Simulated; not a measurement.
# NbVN2: from a guess to a relaxed structure, part 2 of 3

Aim: relax a trial structure of NbVN2 and see where it ends.

DFT PBE, scalar-relativistic, plane waves, PAW. The steps go on from the part before.

### Step 3. Rough relaxation on the coarse mesh

input.yaml

```yaml
crystal:
  lattice:
    - [3.62440401, 0.0, 0.0]
    - [-1.812202, 3.13882594, 0.0]
    - [0.0, 0.0, 4.67731695]
  atoms:
    - { symbol: Nb, position: [0.0, 0.0, 0.5] }
    - { symbol: V, position: [0.0, 0.0, 0.0], spin: 2.0 }
    - { symbol: "N", position: [0.33333333, 0.66666667, 0.5] }
    - { symbol: "N", position: [0.66666667, 0.33333333, 0.5] }
basis:
  ecutwfc: 420
kpoints:
  mp_grid: { grid: [6, 6, 4] }
hamiltonian:
  xc: pbe
scf:
  occupations: { method: gaussian, width: 0.1 }
  lower_state_search: "off"
output:
  forces: true
  stress: true
  eigenvalues: true
  populations: true
magnetization:
  spin_polarized: true
relax:
  adjacent_minimum: "off"
  f_tol: 0.04
  max_steps: 70
  cell: { stress_tol: 0.4 }
```

Started as:

```
$ dft run input.yaml --threads 1 --pin off --max-ram 2560MiB --backend cpu --events-out ev --progress --plain --runs-dir out
```

Output:

```text
Warning: RAYON_NUM_THREADS=1 ignored (pool sized by the plan → 1); use --threads N
Engine: dft, x86_64-unknown-linux-gnu
Pseudopotentials: kind: paw
Pseudopotential: Nb, paw, valence charge 13, recommended cutoff 420 eV (normal), Nb.paw
Pseudopotential: V, paw, valence charge 13, recommended cutoff 420 eV (normal), V.paw
Pseudopotential: N, paw, valence charge 5, recommended cutoff 420 eV (normal), N.paw
Functional definition: PBE
  parameter kappa = 0.804
  parameter beta = 0.06672455060314922
  exchange = pbe_x(kappa = kappa, mu = beta*pi^2/3)
  correlation = pbe_c(beta = beta)
Crystal: 4 atoms, lattice volume = 53.211 Å³
Basis set: ecut = 420 eV, 1023 PW (Γ), exchange–correlation on 50×50×64 points (8 copies of the dense FFT grid, shifted against one another)
Bands: 23, of which v1, the nominal top of the filled ones, is band 18 counted from 1 (17 counted from 0)
Symmetry: 24 space group operations
Space group: P6/mmm (ITA 191), of the structure as read, at distance tolerance 3.8e-5 Å
Magnetic group: BNS 191.233 (UNI 1463), of the structure as read, at distance tolerance 3.8e-5 Å
k-points: 21 of 144
Non-local potential: Nb, projectors of the file, l = 0: 3, l = 1: 2, l = 2: 2, l = 3: 1
Non-local potential: V, projectors of the file, l = 0: 3, l = 1: 2, l = 2: 3, l = 3: 1
Non-local potential: N, projectors of the file, l = 0: 2, l = 1: 2, l = 2: 1
PAW form: soft (Blöchl's): semilocal exchange-correlation on the pseudo side does not see the compensation charge
PAW one-centre angular grid: Nb, 590 points (default); XC on 64 Gauss nodes
PAW one-centre angular grid: V, 590 points (default); XC on 64 Gauss nodes
PAW one-centre angular grid: N, 110 points (default); XC on 64 Gauss nodes
Initial density: superposition of atomic densities (chi_scale 0.1, normalization cell, long waves kept (reshape's long-wave potential 0.05 eV rms))
Starting moments: Σ|m| = 2 μB on 1 of 4 sites
Initial wavefunctions: pseudopotential atomic-orbital guess
Functional: x = pbe(κ = 0.804, μ = 0.2195149727645171), c = pbe(β = 0.06672455060314922)
SCF iter   1: F=—  HF=-8230.317209 eV  |F-HF|=—  |Δ(HF+E_count)|=         —  Δρ=1.58e-1 (↑1.58e-1 ↓1.35e-1)  dr2=7.76e1  dr2_m=2.40e-1  M=2.338 μB ∫|m|=2.500 μB  β_m=1.00  ethr=3.10e-3  ⟨swp⟩=4.8  Hψ=3639  notcnv=0
preconditioner: auto → Kerker (q_TF=auto, 2.556 Å⁻¹)  [metal: Δε(μ)=0.008 eV  Ē_g=5.879 eV  σ=0.100 eV  W_gap=0.05  n_scr=20 (ndim 8)  ℏωp=22.8 eV  f_vac=0.000  D(μ)=5.52/eV (n_scr^D=72)]
spin=Collinear: Kerker preconditioning applied to the charge; magnetization (m = ρ↑ − ρ↓) channel mixes plain (no charge-response kernel on spin).
SCF iter   2: F=—  HF=-8228.468956 eV  |F-HF|=—  |Δ(HF+E_count)|=    1.85e0  Δρ=1.68e-1 (↑1.68e-1 ↓7.28e-2)  dr2=4.47e1  dr2_m=1.90e0  M=0.797 μB ∫|m|=0.890 μB  β_m=0.30  ethr=3.10e-3  ⟨swp⟩=3.7  Hψ=2490  notcnv=0  defer=20
SCF iter   3: F=—  HF=-8225.684686 eV  |F-HF|=—  |Δ(HF+E_count)|=    2.78e0  Δρ=2.56e-2 (↑2.56e-2 ↓1.79e-2)  dr2=5.05e-1  dr2_m=5.67e-2  M=2.075 μB ∫|m|=2.205 μB  β_m=1.00  ethr=3.10e-3  ⟨swp⟩=2.9  Hψ=2288  notcnv=0  defer=17
SCF iter   4: F=—  HF=-8225.644811 eV  |F-HF|=—  |Δ(HF+E_count)|=   3.99e-2  Δρ=2.17e-2 (↑2.17e-2 ↓1.37e-2)  dr2=5.26e-1  dr2_m=7.67e-2  M=2.479 μB ∫|m|=2.608 μB  β_m=1.00  ethr=1.40e-3  ⟨swp⟩=2.3  Hψ=1583  notcnv=0  defer=13
SCF iter   5: F=—  HF=-8225.610228 eV  |F-HF|=—  |Δ(HF+E_count)|=   3.46e-2  Δρ=8.47e-3 (↑8.47e-3 ↓7.41e-3)  dr2=1.42e-1  dr2_m=5.91e-3  M=2.630 μB ∫|m|=2.727 μB  β_m=1.00  ethr=1.40e-3  ⟨swp⟩=2.3  Hψ=1317  notcnv=0  defer=13
SCF iter   6: F=—  HF=-8225.630998 eV  |F-HF|=—  |Δ(HF+E_count)|=   2.08e-2  Δρ=1.14e-2 (↑1.14e-2 ↓4.11e-3)  dr2=6.45e-2  dr2_m=2.47e-2  M=2.848 μB ∫|m|=2.952 μB  β_m=1.00  ethr=3.96e-4  ⟨swp⟩=2.0  Hψ=1365  notcnv=0  defer=17
SCF iter   7: F=—  HF=-8225.633263 eV  |F-HF|=—  |Δ(HF+E_count)|=   2.27e-3  Δρ=3.04e-3 (↑3.04e-3 ↓1.71e-3)  dr2=1.30e-2  dr2_m=1.39e-3  M=2.881 μB ∫|m|=2.979 μB  β_m=0.30  ethr=1.79e-4  ⟨swp⟩=2.1  Hψ=1297  notcnv=0  defer=17
SCF iter   8: F=—  HF=-8225.646479 eV  |F-HF|=—  |Δ(HF+E_count)|=   1.32e-2  Δρ=2.22e-3 (↑2.22e-3 ↓1.62e-3)  dr2=2.07e-3  dr2_m=1.38e-3  M=2.928 μB ∫|m|=3.031 μB  β_m=1.00  ethr=3.62e-5  ⟨swp⟩=1.3  Hψ=992  notcnv=0  defer=17
SCF iter   9: F=—  HF=-8225.654696 eV  |F-HF|=—  |Δ(HF+E_count)|=   8.22e-3  Δρ=1.82e-3 (↑1.21e-3 ↓1.82e-3)  dr2=1.41e-3  dr2_m=8.62e-4  M=2.994 μB ∫|m|=3.100 μB  β_m=1.00  ethr=5.75e-6  ⟨swp⟩=2.0  Hψ=1804  notcnv=0  defer=17
SCF iter  10: F=—  HF=-8225.659685 eV  |F-HF|=—  |Δ(HF+E_count)|=   4.99e-3  Δρ=3.30e-3 (↑3.30e-3 ↓1.58e-3)  dr2=3.76e-3  dr2_m=2.62e-3  M=3.073 μB ∫|m|=3.184 μB  β_m=1.00  ethr=3.92e-6  ⟨swp⟩=2.2  Hψ=1318  notcnv=0  defer=17
SCF iter  11: F=—  HF=-8225.663051 eV  |F-HF|=—  |Δ(HF+E_count)|=   3.37e-3  Δρ=3.28e-3 (↑3.28e-3 ↓1.19e-3)  dr2=8.98e-3  dr2_m=8.18e-4  M=3.075 μB ∫|m|=3.184 μB  β_m=0.30  ethr=3.92e-6  ⟨swp⟩=2.1  Hψ=1856  notcnv=0  defer=18
SCF iter  12: F=—  HF=-8225.665060 eV  |F-HF|=—  |Δ(HF+E_count)|=   2.01e-3  Δρ=2.99e-3 (↑2.99e-3 ↓1.21e-3)  dr2=3.49e-3  dr2_m=1.85e-3  M=3.134 μB ∫|m|=3.250 μB  β_m=1.00  ethr=3.92e-6  ⟨swp⟩=2.1  Hψ=1883  notcnv=0  defer=18
SCF iter  13: F=—  HF=-8225.666669 eV  |F-HF|=—  |Δ(HF+E_count)|=   1.61e-3  Δρ=2.12e-3 (↑2.12e-3 ↓8.32e-4)  dr2=2.90e-3  dr2_m=6.55e-4  M=3.176 μB ∫|m|=3.296 μB  β_m=1.00  ethr=3.92e-6  ⟨swp⟩=2.0  Hψ=1173  notcnv=0  defer=18
SCF iter  14: F=—  HF=-8225.669928 eV  |F-HF|=—  |Δ(HF+E_count)|=   3.26e-3  Δρ=5.39e-3 (↑5.39e-3 ↓9.27e-4)  dr2=2.57e-2  dr2_m=2.80e-3  M=3.141 μB ∫|m|=3.256 μB  β_m=0.30  ethr=3.92e-6  ⟨swp⟩=2.2  Hψ=1859  notcnv=0  defer=18
SCF iter  15: F=—  HF=-8225.668643 eV  |F-HF|=—  |Δ(HF+E_count)|=   1.29e-3  Δρ=6.48e-4 (↑6.44e-4 ↓6.48e-4)  dr2=3.83e-5  dr2_m=1.92e-4  M=3.187 μB ∫|m|=3.307 μB  β_m=1.00  ethr=3.92e-6  ⟨swp⟩=2.0  Hψ=1817  notcnv=0  defer=18
SCF iter  16: F=—  HF=-8225.669366 eV  |F-HF|=—  |Δ(HF+E_count)|=   7.23e-4  Δρ=1.07e-3 (↑1.07e-3 ↓5.13e-4)  dr2=4.03e-4  dr2_m=2.76e-4  M=3.214 μB ∫|m|=3.336 μB  β_m=1.00  ethr=1.07e-7  ⟨swp⟩=2.1  Hψ=1577  notcnv=0  defer=19
SCF iter  17: F=—  HF=-8225.669778 eV  |F-HF|=—  |Δ(HF+E_count)|=   4.12e-4  Δρ=6.73e-4 (↑6.73e-4 ↓3.02e-4)  dr2=3.59e-4  dr2_m=7.77e-5  M=3.228 μB ∫|m|=3.352 μB  β_m=0.30  ethr=1.07e-7  ⟨swp⟩=2.1  Hψ=1690  notcnv=0  defer=19
Mixer restart at iter 17: flushing history
spin-set hold released at iteration 17 (site moments' squared step at or under half its running peak, from the soft ceiling on): the magnetisation degrees of freedom join the quasi-Newton model from the next iteration; the mixer history was flushed
SCF iter  18: F=—  HF=-8225.670155 eV  |F-HF|=—  |Δ(HF+E_count)|=   3.77e-4  Δρ=2.86e-4 (↑2.86e-4 ↓2.70e-4)  dr2=1.11e-4  dr2_m=2.14e-5  M=3.225 μB ∫|m|=3.349 μB  β_m=0.45  ethr=1.07e-7  ⟨swp⟩=2.1  Hψ=1716  notcnv=0  defer=19
SCF iter  19: F=—  HF=-8225.670474 eV  |F-HF|=—  |Δ(HF+E_count)|=   3.19e-4  Δρ=1.04e-3 (↑1.04e-3 ↓4.14e-4)  dr2=8.42e-4  dr2_m=1.89e-4  M=3.240 μB ∫|m|=3.366 μB  β_m=0.32  ethr=1.07e-7  ⟨swp⟩=2.0  Hψ=1730  notcnv=0  defer=19  recentre
SCF iter  20: F=—  HF=-8225.670490 eV  |F-HF|=—  |Δ(HF+E_count)|=   1.63e-5  Δρ=2.64e-4 (↑2.64e-4 ↓2.27e-4)  dr2=1.11e-5  dr2_m=2.70e-5  M=3.236 μB ∫|m|=3.362 μB  β_m=0.70  ethr=1.07e-7  ⟨swp⟩=2.0  Hψ=1636  notcnv=0  defer=19
SCF iter  21: F=—  HF=-8225.670664 eV  |F-HF|=—  |Δ(HF+E_count)|=   1.74e-4  Δρ=1.24e-4 (↑6.43e-5 ↓1.24e-4)  dr2=1.49e-5  dr2_m=1.90e-6  M=3.251 μB ∫|m|=3.379 μB  β_m=0.61  ethr=3.08e-8  ⟨swp⟩=2.4  Hψ=1782  notcnv=0  defer=19
SCF iter  22: F=—  HF=-8225.670697 eV  |F-HF|=—  |Δ(HF+E_count)|=   3.33e-5  Δρ=6.27e-5 (↑6.27e-5 ↓4.03e-5)  dr2=1.03e-6  dr2_m=1.18e-6  M=3.252 μB ∫|m|=3.380 μB  β_m=0.80  ethr=3.08e-8  ⟨swp⟩=2.0  Hψ=1363  notcnv=0  defer=19
SCF iter  23: F=—  HF=-8225.670698 eV  |F-HF|=—  |Δ(HF+E_count)|=   1.24e-6  Δρ=4.24e-5 (↑4.24e-5 ↓2.75e-5)  dr2=8.33e-7  dr2_m=5.11e-7  M=3.252 μB ∫|m|=3.381 μB  β_m=0.90  ethr=2.86e-9  ⟨swp⟩=2.0  Hψ=1319  notcnv=0  defer=19
SCF iter  24: F=—  HF=-8225.670699 eV  |F-HF|=—  |Δ(HF+E_count)|=   6.32e-7  Δρ=8.44e-6 (↑8.44e-6 ↓8.44e-6)  dr2=1.07e-7  dr2_m=2.01e-8  M=3.254 μB ∫|m|=3.383 μB  β_m=0.95  ethr=2.31e-9  ⟨swp⟩=2.0  Hψ=1372  notcnv=0  defer=19
SCF iter  25: F=-8225.670699 eV  HF=-8225.670699 eV  |F-HF|=1.38e-8  |Δ(HF+E_count)|=   2.91e-8  Δρ=3.71e-6 (↑3.71e-6 ↓2.54e-6)  dr2=1.80e-8  dr2_m=2.30e-9  M=3.254 μB ∫|m|=3.383 μB  ethr=2.78e-10  ⟨swp⟩=5.5  Hψ=3184  notcnv=0
the search or the solves at the SCF's close seem to have found levels that the self-consistency loop had missed (the run counts 2). By its estimate they hold under 1e-12 electrons; where the run keeps them, the occupations were computed again with them
SCF 1 converged in 25 iterations: F = -8225.670699 eV  dr2 = 1.80e-8
relax step   1: F+E_penalty+E_count = -8225.67069888 eV  Δ(F+E_penalty+E_count) = +0.000e0 eV  max|allowed force component| = 2.035e-16 eV/Å  Δτ_max = 0.0000 Å  P = +24.027 GPa  Ω = 53.211 Å³  (25 SCF iters, dr2 threshold 1.00e-7 eV, accepted)
[... from here on, the SCF cycles and remarks between the steps are left out ...]
relax step   2: F+E_penalty+E_count = -8226.21839445 eV  Δ(F+E_penalty+E_count) = -5.477e-1 eV  max|allowed force component| = 2.035e-16 eV/Å  Δτ_max = 0.0000 Å  P = +7.497 GPa  Ω = 58.609 Å³  energy of the carried Pulay correction = -1.106e-2 eV  (13 SCF iters, dr2 threshold 4.00e-7 eV, accepted)
relax step   3: F+E_penalty+E_count = -8226.42842592 eV  Δ(F+E_penalty+E_count) = -2.100e-1 eV  max|allowed force component| = 3.701e-16 eV/Å  Δτ_max = 0.0000 Å  P = +2.744 GPa  Ω = 62.032 Å³  energy of the carried Pulay correction = -1.767e-2 eV  (15 SCF iters, dr2 threshold 4.00e-7 eV, accepted)
relax step   4: F+E_penalty+E_count = -8226.54198369 eV  Δ(F+E_penalty+E_count) = -1.136e-1 eV  max|allowed force component| = 2.961e-16 eV/Å  Δτ_max = 0.0000 Å  P = +0.462 GPa  Ω = 64.313 Å³  energy of the carried Pulay correction = -2.200e-2 eV  (10 SCF iters, dr2 threshold 4.00e-7 eV, accepted)
relax step   5: F+E_penalty+E_count = -8226.55298536 eV  Δ(F+E_penalty+E_count) = -1.100e-2 eV  max|allowed force component| = 2.961e-16 eV/Å  Δτ_max = 0.0000 Å  P = -0.264 GPa  Ω = 65.192 Å³  energy of the carried Pulay correction = -2.366e-2 eV  (8 SCF iters, dr2 threshold 4.00e-7 eV, accepted)
relax step   6: F+E_penalty+E_count = -8226.55362028 eV  Δ(F+E_penalty+E_count) = -6.349e-4 eV  max|allowed force component| = 2.220e-16 eV/Å  Δτ_max = 0.0000 Å  P = +0.095 GPa  Ω = 64.976 Å³  energy of the carried Pulay correction = -2.327e-2 eV  (6 SCF iters, dr2 threshold 4.00e-7 eV, accepted)
relax step   7: F+E_penalty+E_count = -8226.66275526 eV  Δ(F+E_penalty+E_count) = -1.091e-1 eV  max|allowed force component| = 2.776e-16 eV/Å  Δτ_max = 0.0000 Å  P = +2.011 GPa  Ω = 64.976 Å³  stress off target by 4.10e0 GPa  SCF on the basis re-selected at this cell (its energy is not comparable with the rows above)  (11 SCF iters)
relax step   8: F+E_penalty+E_count = -8226.68364627 eV  Δ(F+E_penalty+E_count) = -2.089e-2 eV  max|allowed force component| = 1.480e-16 eV/Å  Δτ_max = 0.0000 Å  P = +0.561 GPa  Ω = 66.385 Å³  energy of the carried Pulay correction = -2.730e-3 eV  (9 SCF iters, dr2 threshold 4.00e-7 eV, accepted)
relax step   9: F+E_penalty+E_count = -8226.68608660 eV  Δ(F+E_penalty+E_count) = -2.440e-3 eV  max|allowed force component| = 1.480e-16 eV/Å  Δτ_max = 0.0000 Å  P = -0.035 GPa  Ω = 67.179 Å³  energy of the carried Pulay correction = -4.482e-3 eV  (8 SCF iters, dr2 threshold 4.00e-7 eV, accepted)
relax step  10: F+E_penalty+E_count = -8226.69141012 eV  Δ(F+E_penalty+E_count) = -5.324e-3 eV  max|allowed force component| = 2.220e-16 eV/Å  Δτ_max = 0.0000 Å  P = -0.017 GPa  Ω = 67.179 Å³  stress off target by 2.24e-1 GPa  SCF on the basis re-selected at this cell (its energy is not comparable with the rows above)  (7 SCF iters)
basis re-selected at this cell: Δ(F+E_penalty+E_count) = -5.324e-3 eV, ΔP = +0.018 GPa vs the last step (what re-selecting the basis moved, of the pressure what is left beyond the Pulay correction that the steps carried, after the strain that the cell walked since its last selection, with what the two solves' SCF thresholds leave and, on support functions, any second-order correction that the steps lacked; it is no measure of the basis error at this ecutwfc). This SCF's stress stands 2.24e-1 GPa from its target on what of the cell is left free (relax.cell.stress_tol is 4.00e-1 GPa) and its largest allowed force component is 2.22e-16 eV/Å (relax.f_tol is 4.00e-2 eV/Å): within both
SCF converged after 7 iterations
Magnetization: 3.9522 μB (19.9761 up, 16.0239 down)
Absolute magnetization: 4.1439 μB (∫|ρ↑−ρ↓|, with the PAW one-centre terms)
Spin contamination: 0.1736 ħ² per cell (⟨S²⟩ above its minimum at these occupations)
Per-site moments (μB) at R_I (Å): [(0.10154821696012059, 0.8820417147802445), (2.9789540307736484, 1.166401415004835), (-0.03824794070798728, 0.8820417147802445), (-0.03824794070798741, 0.8820417147802445)]
Free energy (F): -8226.691410 eV
Harris-Foulkes:  -8226.691410 eV  (|F-HF|=2.53e-10)
Internal energy: -8226.660692 eV  (E = F + TS)
E sigma→0 (E₀):  -8226.676051 eV
Entropy (-TS):   -0.030718 eV (-7.679 meV/atom)
Fermi energy:    9.155012 eV
--- Per-component energies (eV) ---
  E_band       = -412.263978
  E_kinetic    = 978.774969
  E_local      = -3027.997332  (includes V_loc(G=0)·N_el)
  E_nonlocal   = 174.610434
  E_hartree    = 1166.460849
  E_xc         = -419.604123
  E_vxc        = -522.210090  (∫ρ·V_xc dr)
  E_paw        = -4443.350118  (= ΣΔE_a)
  E_vpaw       = -348.363936  (= ΣTr[D̂ρ^β])
  E_aug_tail   = 0.000443  (compensation charges beyond the density's cutoff)
  E_ewald      = -2655.555814
  E_smearing   = -0.030718  (= −TS)
  E_closure    = -0.000000  (closes the sum)
  Σ components = -8226.691410   (vs F -8226.691410, Δ=0.00e0)
--- Forces (eV/Å), atoms counted from 1 ---
  atom   1  Nb     0.00000000     0.00000000     0.00000000
  atom   2  V     -0.00000000     0.00000000     0.00000000
  atom   3  N     -0.00000000    -0.00000000     0.00000000
  atom   4  N     -0.00000000     0.00000000     0.00000000
  max |Σ_I F_I| component: 1.48e-16 eV/Å
--- Stress (GPa, compression-positive) ---
       -0.138309      -0.000000       0.000000
       -0.000000      -0.138309       0.000000
        0.000000       0.000000       0.224322
  P = ⅓ Tr σ = -0.0174 GPa (-0.174 kbar)
--- Band table (eV; the first three rows and the last of 42) ---
  k-point 0 ↑: bands = ["-55.6290", "-45.9469", "-29.5598", "-29.5598", "-29.4467", "-22.0931", "-22.0028", "-22.0028", "-7.2042", "-1.4523", "2.2389", "2.2389", "4.9528", "5.1157", "7.5272", "8.5668", "8.5668", "8.7677", "8.7677", "9.6654", "10.2476", "10.2476", "10.9720"]
  k-point 1 ↑: bands = ["-55.6290", "-45.9470", "-29.5598", "-29.5598", "-29.4435", "-22.1008", "-22.0029", "-22.0029", "-7.2011", "-1.4519", "2.2408", "2.2408", "4.2468", "6.3111", "7.6925", "8.7560", "8.7560", "8.7594", "8.7594", "9.6543", "10.2319", "10.2319", "10.6473"]
  k-point 2 ↑: bands = ["-55.6290", "-45.9472", "-29.5598", "-29.5598", "-29.4402", "-22.1083", "-22.0030", "-22.0030", "-7.1978", "-1.4515", "2.2429", "2.2429", "3.9793", "7.5737", "7.8349", "8.7443", "8.7443", "9.0426", "9.0426", "9.3145", "9.6439", "10.1065", "10.1065"]
  k-point 20 ↓: bands = ["-52.7453", "-45.8227", "-26.7146", "-26.7146", "-26.5678", "-22.0822", "-22.0822", "-21.9238", "-4.5373", "-4.5373", "2.6777", "5.5927", "5.5927", "7.1399", "7.1399", "9.4830", "10.7233", "11.2208", "11.2208", "11.2403", "11.2731", "11.2731", "12.2841"]
--- Relaxed structure (8 steps of the walk, 8 accepted, 2 SCFs on fresh bases) ---
  F+E_penalty+E_count = -8226.69141012 eV   max|allowed force component| = 2.220e-16 eV/Å   (the final SCF, on the basis selected at the relaxed cell)
  cell:  # Å, volume = 67.1794 Å³
    - [3.70361470156257, -2.949840821378012e-9, 0.0]
    - [-1.8518073482266482, 3.207424418857628, 0.0]
    - [0.0, 0.0, 5.655279587902231]
  atoms:
    - { symbol: Nb, position: [8.089363069774106e-34, 1.6975793739175593e-33, 0.4999999999999999] }
    - { symbol: V, position: [-2.0502419921066438e-33, -3.701950201215944e-33, 0.0] }
    - { symbol: N, position: [0.33333333333333337, 0.6666666666666666, 0.4999999999999999] }
    - { symbol: N, position: [0.6666666666666665, 0.33333333333333326, 0.4999999999999999] }
--- Löwdin populations: 4 sites ---
  site symbol       q [e]    m [muB]
     0     Nb     12.4246     0.2421
     1      V     12.4667     3.7206
     2      N      5.4541    -0.0533
     3      N      5.4541    -0.0533
  spilling = 0.005572 (of n_electrons = 36.000000)
```

It took 48 s on 1 thread of Intel Xeon at 2.70GHz, shared host; peak memory 0.41 GiB.

Step by step:

| step | E - E(step 1) (eV/cell) | largest force component (eV/Å) | pressure (GPa) | volume (Å³) |
| --- | --- | --- | --- | --- |
| 1 | 0.0000 | 0.0000 | 24.03 | 53.21 |
| 2 | -0.5477 | 0.0000 | 7.50 | 58.61 |
| 3 | -0.7577 | 0.0000 | 2.74 | 62.03 |
| 4 | -0.8713 | 0.0000 | 0.46 | 64.31 |
| 5 | -0.8823 | 0.0000 | -0.26 | 65.19 |
| 6 | -0.8829 | 0.0000 | 0.10 | 64.98 |
| 7 | -0.9921 | 0.0000 | 2.01 | 64.98 |
| 8 | -1.0129 | 0.0000 | 0.56 | 66.38 |
| 9 | -1.0154 | 0.0000 | -0.03 | 67.18 |
| 10 | -1.0207 | 0.0000 | -0.02 | 67.18 |

Step 1 is the start. Steps 7, 10 each repeat the geometry before them on a plane-wave basis chosen anew, so the energy can jump there without any move.

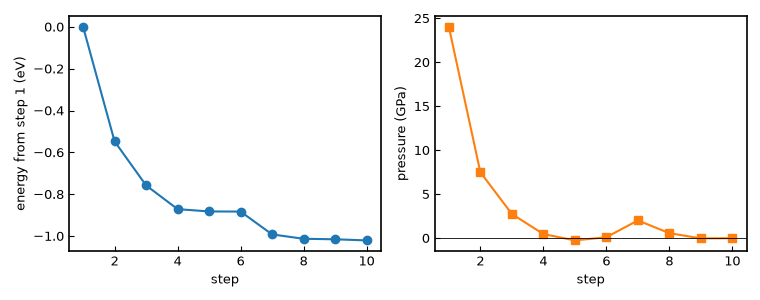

Energy and pressure along the relaxation.

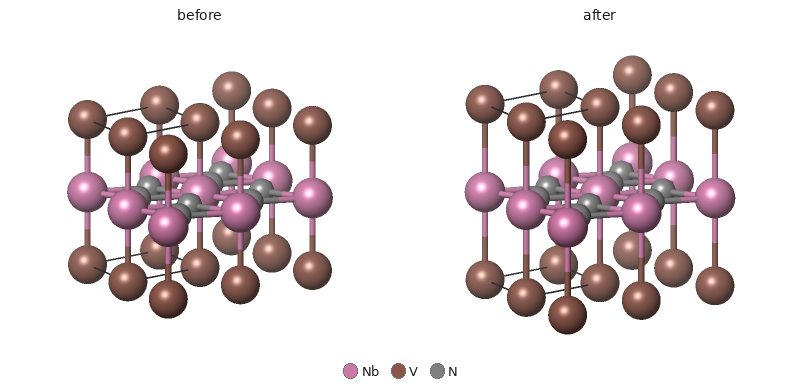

Before and after, at one scale.

|  | before | after | change |
| --- | --- | --- | --- |
| a (Å) | 3.624 | 3.704 | +2.2 % |
| b (Å) | 3.624 | 3.704 | +2.2 % |
| c (Å) | 4.677 | 5.655 | +20.9 % |
| volume (Å³/atom) | 13.30 | 16.79 | +26.3 % |
| shortest distance (Å) | 2.093 | 2.138 | +2.2 % |
| space group (0.01 Å) | P6/mmm | P6/mmm | same |

Forces and stress were held to the start's 24 operations: a distortion of lower symmetry was not tested.

By site:

| atom | moment in the atom's sphere (μB) | Löwdin electrons |
| --- | --- | --- |
| Nb1 | 0.10 | 12.42 |
| V2 | 2.98 | 12.47 |
| N3 | -0.04 | 5.45 |
| N4 | -0.04 | 5.45 |

The Löwdin counts miss 0.20 of the 36 electrons, which the atomic orbitals do not span, so they are no charges.

(Part 2 of 3 ends here.)
